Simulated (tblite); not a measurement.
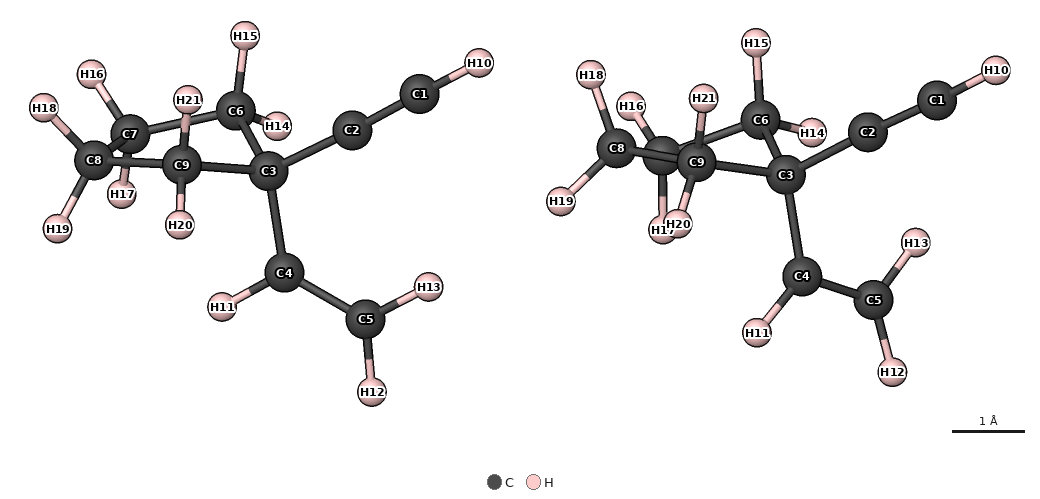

Two geometries of C$_{9}$H$_{12}$, drawn at one scale. One is the start of a relaxation, the other its converged end. A ball-and-stick model, seen from a free direction.

All numbers below come from GFN2-xTB geometry optimisation, gas phase in tblite 0.8.0. 

Which one is relaxed?

Answer. The left one is the relaxed one. After 129 geometry steps the energy has fallen by 41.6 kJ/mol. The largest move after the best rigid fit is that of H13, 1.60 Å. Largest moves by element: H 1.60 Å, C 0.66 Å. Near-neighbour distances that change, for instance: C3–C4 1.471 → 1.506 Å, C4–H11 1.115 → 1.081 Å, C6–H15 1.124 → 1.092 Å, C6–C7 1.501 → 1.529 Å. Bond angles that change, for instance: C3–C4–C5 117.7° → 125.6°, C3–C4–H11 121.9° → 114.1°, H18–C8–H19 113.2° → 107.3°. Groups turn about C3–C4 by about 60°, C8–C9 by about 20°, C7–C8 by about 20°. Cost: 1.1 s on 1 thread of Arm Neoverse V1, with other jobs on the host.
